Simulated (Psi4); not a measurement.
# CuH₂OF: energy and gradient calculation

- system: CuH₂OF, SMILES [OH2+][Cu-][F]
- method: B3LYP/6-31G*, RKS (Psi4 1.11)

The geometry comes from this level: PBE0-D4/def2-TZVP.

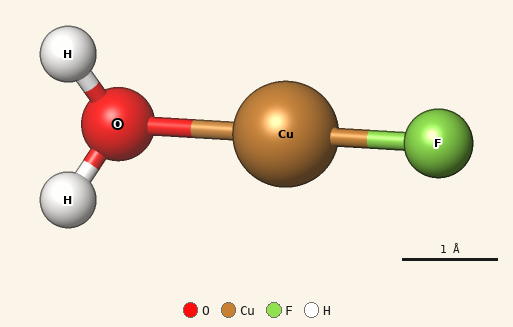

*The input geometry (ball-and-stick view, seen at an oblique angle). Sticks mark near contacts.*

Input (input.dat):
```
memory 1.6 GB

molecule {
  0 1
  O     -0.782600     0.255300    -0.512100
  Cu     0.739500    -0.565800     0.333300
  F      2.126600    -1.315400     1.103300
  H     -1.468100     0.540600     0.100800
  H     -0.565500     1.011500    -1.066900
  units angstrom
  symmetry c1
  no_reorient
  no_com
}

set {
  basis 6-31G*
  puream false
  e_convergence 1e-09
  d_convergence 1e-08
  scf_type pk
  dft_radial_points 99
  dft_spherical_points 590
}

energy_value, wavefunction = gradient("b3lyp", return_wfn=True)
oeprop(wavefunction, "DIPOLE", "LOWDIN_CHARGES", "QUADRUPOLE")
```

Command:
```bash
psi4 -i input.dat -o output.dat -n 1
```

Log:
```
Psi4 1.11 release

gradient() will perform analytic gradient computation.

   => Loading Basis Set <=

    Name: 6-31G*
    Role: ORBITAL
    Keyword: BASIS

         ---------------------------------------------------------
                                   SCF
                              RKS Reference
                        1 Threads,   1525 MiB Core
         ---------------------------------------------------------

  ==> Geometry <==

    Molecular point group: c1
    Full point group: C1

    Geometry (in Angstrom), charge = 0, multiplicity = 1:

       Center              X                  Y                   Z               Mass
    ------------   -----------------  -----------------  -----------------  -----------------
         O           -0.782600000000     0.255300000000    -0.512100000000    15.994914619570
         CU           0.739500000000    -0.565800000000     0.333300000000    62.929597720000
         F            2.126600000000    -1.315400000000     1.103300000000    18.998403162730
         H           -1.468100000000     0.540600000000     0.100800000000     1.007825032230
         H           -0.565500000000     1.011500000000    -1.066900000000     1.007825032230

  Running in c1 symmetry.

  Rotational constants: A =      5.68973  B =      0.07603  C =      0.07584 [cm^-1]
  Rotational constants: A = 170573.82004  B =   2279.36018  C =   2273.66651 [MHz]
  Nuclear repulsion =  176.639358635737295

  Charge       = 0
  Multiplicity = 1
  Electrons    = 48
  Nalpha       = 24
  Nbeta        = 24

  ==> Algorithm <==

  SCF Algorithm Type is PK.
  DIIS enabled.
  MOM disabled.
  Fractional occupation disabled.
  Guess Type is SAD.
  Energy threshold   = 1.00e-09
  Density threshold  = 1.00e-08
  Integral threshold = 1.00e-12

  ==> Primary Basis <==

  Basis Set: 6-31G*
    Blend: 6-31G*
    Number of shells: 28
    Number of basis functions: 73
    Number of Cartesian functions: 73
    Spherical Harmonics?: false
    Max angular momentum: 3

  ==> DFT Potential <==

   => LibXC <=

    Version 7.1.2

   => Composite Functional: B3LYP <=

    B3LYP Hyb-GGA Exchange-Correlation Functional

    Deriv               =              1
    GGA                 =           TRUE
    Meta                =          FALSE

    Exchange Hybrid     =           TRUE
    MP2 Hybrid          =          FALSE

   => Exchange Functionals <=

    0.0800   Slater exchange
    0.7200         Becke 88

   => Exact (HF) Exchange <=

    0.2000               HF

   => Correlation Functionals <=

    0.1900   Vosko, Wilk & Nusair (VWN5_RPA)
    0.8100   Lee, Yang & Parr

   => LibXC Density Thresholds  <==

    XC_HYB_GGA_XC_B3LYP:  1.00E-15

   => Molecular Quadrature <=

    Radial Scheme          =       TREUTLER
    Pruning Scheme         =           NONE
    Nuclear Scheme         =       TREUTLER

    Blocking Scheme        =         OCTREE
    BS radius alpha        =              1
    Pruning alpha          =              1
    Radial Points          =             99
    Spherical Points       =            590
    Total Points           =         280682
    Total Blocks           =           2087
    Max Points             =            256
    Max Functions          =             71
    Weights Tolerance      =       1.00E-15

  ==> Integral Setup <==

  Using in-core PK algorithm.
   Calculation information:
      Number of atoms:                   5
      Number of AO shells:              28
      Number of primitives:             81
      Number of atomic orbitals:        73
      Number of basis functions:        73

      Integral cutoff                 1.00e-12
      Number of threads:                 1

  Performing in-core PK
  Using 7298102 doubles for integral storage.
  We computed 72865 shell quartets total.
  Whereas there are 82621 unique shell quartets.

  ==> DiskJK: Disk-Based J/K Matrices <==

    J tasked:                  Yes
    K tasked:                  Yes
    wK tasked:                  No
    Memory [MiB]:              709
    Schwarz Cutoff:          1E-12

  Cached 100.0% of DFT collocation blocks in 0.425 [GiB].

  Minimum eigenvalue in the overlap matrix is 1.1951602004E-03.
  Reciprocal condition number of the overlap matrix is 2.1505006742E-04.
    Using symmetric orthogonalization.

  ==> Pre-Iterations <==

  SCF Guess: Superposition of Atomic Densities via on-the-fly atomic UHF (no occupation information).

   -------------------------
    Irrep   Nso     Nmo
   -------------------------
     A         73      73
   -------------------------
    Total      73      73
   -------------------------

  ==> Iterations <==

                        Total Energy        Delta E     RMS |[F,P]|

   @RKS iter SAD: -1814.00640519681451   -1.81401e+03   0.00000e+00
   @RKS iter   1: -1813.66494185280021    3.41463e-01   4.94050e-02 ADIIS/DIIS
   @RKS iter   2: -1776.08231797092594    3.75826e+01   1.11467e-01 ADIIS
   @RKS iter   3: -1815.57106783039831   -3.94887e+01   3.28837e-02 ADIIS/DIIS
   @RKS iter   4: -1816.52090541125335   -9.49838e-01   4.37029e-03 ADIIS/DIIS
   @RKS iter   5: -1816.53155316833022   -1.06478e-02   2.99913e-03 ADIIS/DIIS
   @RKS iter   6: -1816.54663730959578   -1.50841e-02   2.89817e-04 ADIIS/DIIS
   @RKS iter   7: -1816.54680562132580   -1.68312e-04   4.54100e-05 DIIS
   @RKS iter   8: -1816.54680610206037   -4.80735e-07   3.76571e-05 DIIS
   @RKS iter   9: -1816.54680869838558   -2.59633e-06   5.17693e-06 DIIS
   @RKS iter  10: -1816.54680875009763   -5.17120e-08   2.42047e-06 DIIS
   @RKS iter  11: -1816.54680876238308   -1.22855e-08   4.82379e-07 DIIS
   @RKS iter  12: -1816.54680876325460   -8.71523e-10   1.40008e-07 DIIS
   @RKS iter  13: -1816.54680876330076   -4.61569e-11   2.05350e-08 DIIS
   @RKS iter  14: -1816.54680876330326   -2.50111e-12   7.14228e-09 DIIS
  Energy and wave function converged.

  ==> Post-Iterations <==

   Electrons on quadrature grid:
      Ntotal   =   47.9999996585 ; deviation = -3.415e-07

    Orbital Energies [Eh]
    ---------------------

    Doubly Occupied:

       1A   -322.967977     2A    -38.791257     3A    -34.008333
       4A    -33.995109     5A    -33.994225     6A    -24.562094
       7A    -19.259648     8A     -4.254030     9A     -2.765082
      10A     -2.739048    11A     -2.737407    12A     -1.117195
      13A     -1.014496    14A     -0.636153    15A     -0.519438
      16A     -0.425501    17A     -0.330347    18A     -0.297473
      19A     -0.296843    20A     -0.208809    21A     -0.205374
      22A     -0.205202    23A     -0.204686    24A     -0.196267

    Virtual:

      25A     -0.040836    26A      0.019362    27A      0.030089
      28A      0.049008    29A      0.088418    30A      0.145895
      31A      0.204539    32A      0.238266    33A      0.239663
      34A      0.429736    35A      0.731161    36A      0.798429
      37A      0.833628    38A      0.986683    39A      1.010904
      40A      1.168936    41A      1.212883    42A      1.228521
      43A      1.305537    44A      1.308252    45A      1.330631
      46A      1.437772    47A      1.440463    48A      1.569965
      49A      1.583410    50A      1.707257    51A      1.776420
      52A      1.777726    53A      1.859826    54A      1.923265
      55A      1.923279    56A      2.056661    57A      2.059831
      58A      2.143222    59A      2.278631    60A      2.311264
      61A      2.326956    62A      2.425886    63A      2.438889
      64A      2.438890    65A      2.464332    66A      2.525998
      67A      2.810990    68A      2.812914    69A      3.013055
      70A      3.567899    71A      3.621562    72A      4.103578
      73A     39.491639

    Final Occupation by Irrep:
              A
    DOCC [    24 ]
    NA   [    24 ]
    NB   [    24 ]

  @RKS Final Energy: -1816.54680876330326

   => Energetics <=

    Nuclear Repulsion Energy =            176.6393586357372953
    One-Electron Energy =               -2885.2878296603184936
    Two-Electron Energy =                 962.2954599956866559
    DFT Exchange-Correlation Energy =     -70.1937977344085482
    Empirical Dispersion Energy =           0.0000000000000000
    VV10 Nonlocal Energy =                  0.0000000000000000
    Total Energy =                      -1816.5468087633032610

Computation Completed

Properties will be evaluated at   0.000000,   0.000000,   0.000000 [a0]

Properties computed using the SCF density matrix

 Multipole Moments:

 ------------------------------------------------------------------------------------
     Multipole            Electronic (a.u.)      Nuclear  (a.u.)        Total (a.u.)
 ------------------------------------------------------------------------------------

 L = 1.  Multiply by 2.5417464519 to convert [e a0] to [Debye]
 Dipole X            :        -63.1461249           61.0202015           -2.1259234
 Dipole Y            :         48.2541827          -46.5860954            1.6680873
 Dipole Z            :        -28.4330062           27.4624449           -0.9705613
 Magnitude           :                                                    2.8712462

 ------------------------------------------------------------------------------------

	total time  =          7 seconds =       0.12 minutes

         ------------------------------------------------------------
                                   SCF GRAD
         ------------------------------------------------------------

  ==> Geometry <==

    Molecular point group: c1
    Full point group: C1

    Geometry (in Angstrom), charge = 0, multiplicity = 1:

       Center              X                  Y                   Z               Mass
    ------------   -----------------  -----------------  -----------------  -----------------
         O           -0.782600000000     0.255300000000    -0.512100000000    15.994914619570
         CU           0.739500000000    -0.565800000000     0.333300000000    62.929597720000
         F            2.126600000000    -1.315400000000     1.103300000000    18.998403162730
         H           -1.468100000000     0.540600000000     0.100800000000     1.007825032230
         H           -0.565500000000     1.011500000000    -1.066900000000     1.007825032230

  Nuclear repulsion =  176.639358635737295

  ==> Basis Set <==

  Basis Set: 6-31G*
    Blend: 6-31G*
    Number of shells: 28
    Number of basis functions: 73
    Number of Cartesian functions: 73
    Spherical Harmonics?: false
    Max angular momentum: 3

  ==> DirectJKGrad: Integral-Direct SCF Gradients <==

    Gradient:                    1
    J tasked:                  Yes
    K tasked:                  Yes
    wK tasked:                  No
    Integrals threads:           1
    Schwarz Cutoff:          1E-12

  ==> DFT Potential <==

   => LibXC <=

    Version 7.1.2

   => Composite Functional: B3LYP <=

    B3LYP Hyb-GGA Exchange-Correlation Functional

    Deriv               =              1
    GGA                 =           TRUE
    Meta                =          FALSE

    Exchange Hybrid     =           TRUE
    MP2 Hybrid          =          FALSE

   => Exchange Functionals <=

    0.0800   Slater exchange
    0.7200         Becke 88

   => Exact (HF) Exchange <=

    0.2000               HF

   => Correlation Functionals <=

    0.1900   Vosko, Wilk & Nusair (VWN5_RPA)
    0.8100   Lee, Yang & Parr

   => LibXC Density Thresholds  <==

    XC_HYB_GGA_XC_B3LYP:  1.00E-15

   => Molecular Quadrature <=

    Radial Scheme          =       TREUTLER
    Pruning Scheme         =           NONE
    Nuclear Scheme         =       TREUTLER

    Blocking Scheme        =         OCTREE
    BS radius alpha        =              1
    Pruning alpha          =              1
    Radial Points          =             99
    Spherical Points       =            590
    Total Points           =         280682
    Total Blocks           =           2087
    Max Points             =            256
    Max Functions          =             71
    Weights Tolerance      =       1.00E-15

  -Total Gradient:
     Atom            X                  Y                   Z
    ------   -----------------  -----------------  -----------------
       1       -0.017784981281     0.019242135839    -0.006087105223
       2       -0.010538957771     0.004402536860    -0.006375222897
       3        0.025000135782    -0.013075865819     0.014054156827
       4        0.006025124548    -0.002975465972    -0.006457802626
       5       -0.002704124005    -0.007594277077     0.004863413797

	total time  =          3 seconds =       0.05 minutes

Properties will be evaluated at   0.000000,   0.000000,   0.000000 [a0]
OEProp: No title given, name of density matrix used for the following properties is 'SCF density'

 Multipole Moments:

 ------------------------------------------------------------------------------------
     Multipole            Electronic (a.u.)      Nuclear  (a.u.)        Total (a.u.)
 ------------------------------------------------------------------------------------

 L = 1.  Multiply by 2.5417464519 to convert [e a0] to [Debye]
 Dipole X            :        -63.1461249           61.0202015           -2.1259234
 Dipole Y            :         48.2541827          -46.5860954            1.6680873
 Dipole Z            :        -28.4330062           27.4624449           -0.9705613
 Magnitude           :                                                    2.8712462

 L = 2.  Multiply by 1.3450342976 to convert [e a0^2] to [Debye ang]
 Quadrupole XX       :       -250.9777204          228.3181912          -22.6595292
 Quadrupole XY       :        145.9767033         -143.8206043            2.1560990
 Quadrupole XZ       :       -117.9241687          114.0090598           -3.9151089
 Quadrupole YY       :       -114.2581167           95.3226454          -18.9354714
 Quadrupole YZ       :         74.1870586          -73.5674007            0.6196579
 Quadrupole ZZ       :        -81.3958894           62.2201743          -19.1757150
 Traceless XX        :       -102.1004783           99.6978542           -2.4026240
 Traceless YY        :         34.6191255          -33.2976916            1.3214339
 Traceless ZZ        :         67.4813528          -66.4001626            1.0811902

 ------------------------------------------------------------------------------------
  Lowdin Charges: (a.u.)
   Center  Symbol    Alpha    Beta     Spin     Total
       1     O     4.25410  4.25410  0.00000 -0.50820
       2    CU    14.43159 14.43159  0.00000  0.13681
       3     F     4.70013  4.70013  0.00000 -0.40027
       4     H     0.30741  0.30741  0.00000  0.38518
       5     H     0.30676  0.30676  0.00000  0.38648

  Total alpha = 24.00000, Total beta = 24.00000, Total charge = -0.00000

    Psi4 run time: 0:00:10.67
```

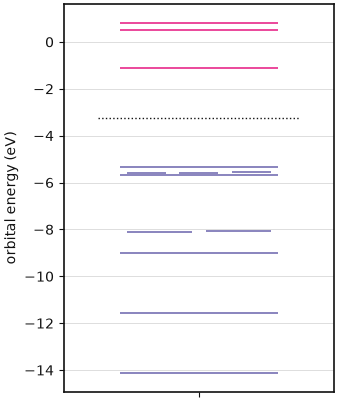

*Orbital energies near the frontier; the dotted line parts filled from empty levels, and levels within 0.02 eV of each other stand side by side.*

Highest filled −5.34 eV, lowest empty −1.11 eV, 4.23 eV apart.

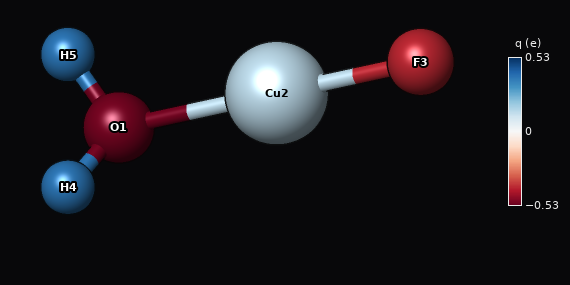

*Löwdin charges, as the colour of each atom (ball-and-stick view, seen at a tilt; atoms are numbered from 1 in the order of the input).*

By element: O −0.51, Cu +0.14, F −0.40 and H +0.39 e.

Key numbers:

| quantity | value |
| --- | --- |
| outcome | converged |
| total energy | −1816.546809 hartree |
| basis functions | 73 |
| largest force | 1.621 eV/Å |
| HOMO | −5.34 eV |
| LUMO | −1.11 eV |
| dipole moment | 7.30 D |
| hardware | 1 thread of Intel Xeon (Sapphire Rapids), 16 GiB of memory available, shared host |
| wall time | 12 s |
| peak memory | 0.73 GiB |
